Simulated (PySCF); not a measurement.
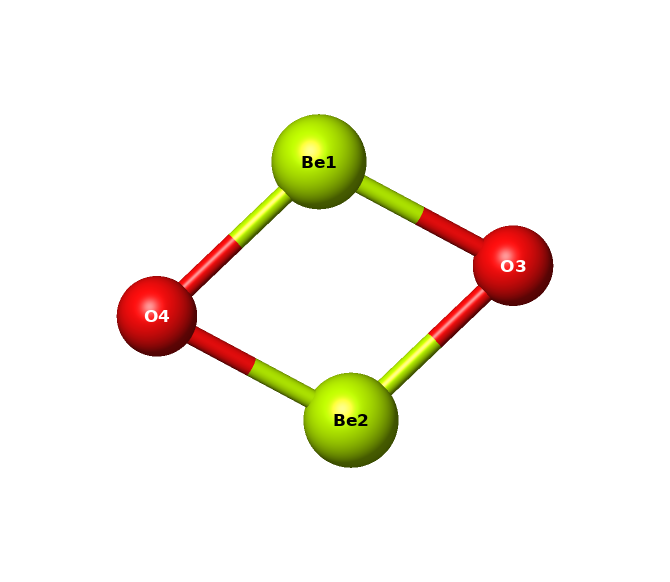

The atoms are numbered. The geometry was computed by an optimisation with PBE0/def2-TZVP.

Which atoms are bonded, and how long are the bonds?

```json
{"bond": "Be1–O3", "length (Å)": "1.480"}
{"bond": "Be1–O4", "length (Å)": "1.480"}
{"bond": "Be2–O3", "length (Å)": "1.480"}
{"bond": "Be2–O4", "length (Å)": "1.480"}
```

Run time: the calculation behind this (4 atoms in its input) took 18 s on 2 threads of Intel Xeon 6975P-C (Granite Rapids). The host was shared, so the time is rough.
